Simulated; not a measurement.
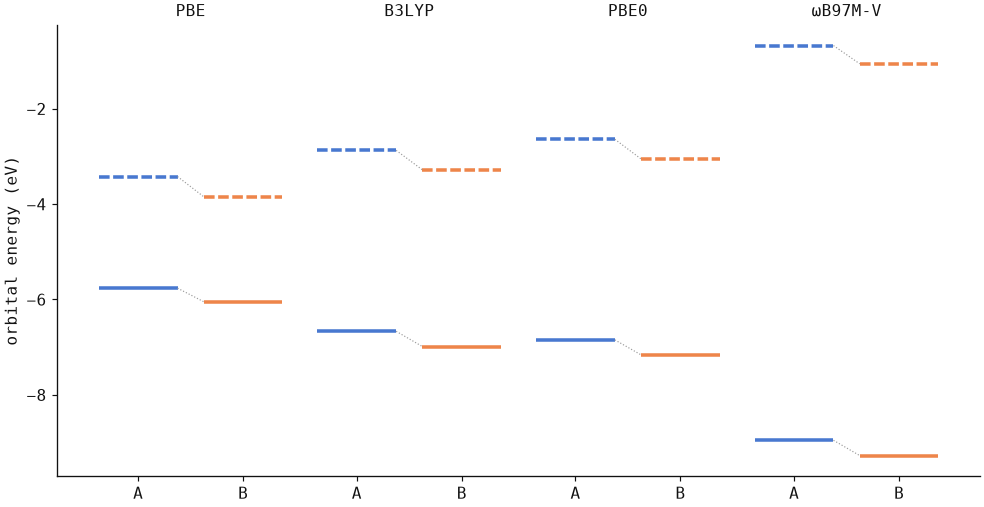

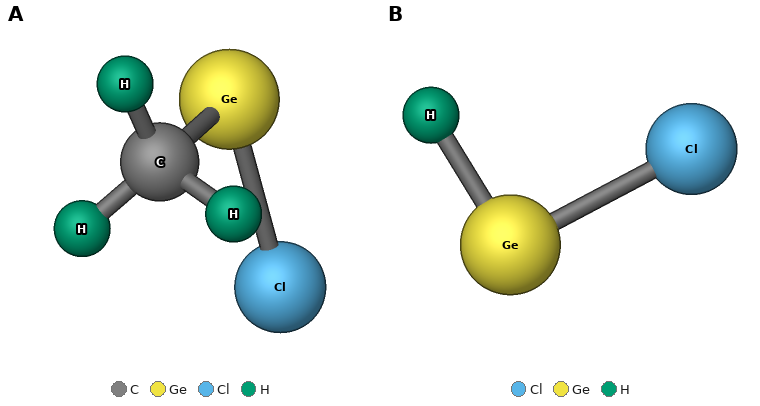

One change: A, CH₃ClGe (SMILES [CH3][Ge][Cl]), becomes B, GeHCl (SMILES [Cl][GeH]). CH₃ on Ge is replaced by H. HOMO (solid) and LUMO (dashed) computed in def2-TZVPP at PBE0-D4/def2-TZVP geometries, both minima by their frequencies, gas phase.

> What does the change do to HOMO and LUMO?

PBE: the HOMO falls by 0.28 eV, the LUMO falls by 0.42 eV, and the separation goes from 2.34 to 2.20 eV. B3LYP: the HOMO falls by 0.32 eV, the LUMO falls by 0.41 eV, and the separation goes from 3.79 to 3.71 eV. PBE0: the HOMO falls by 0.31 eV, the LUMO falls by 0.41 eV, and the separation goes from 4.21 to 4.11 eV. ωB97M-V: the HOMO falls by 0.32 eV, the LUMO falls by 0.38 eV, and the separation goes from 8.28 to 8.22 eV.

> Do the functionals agree on the effect?

They agree on the direction for both levels; the HOMO shift lies between −0.32 and −0.28 eV and the LUMO shift between −0.42 and −0.38 eV, while the separations themselves differ by up to 6.0 eV between functionals.
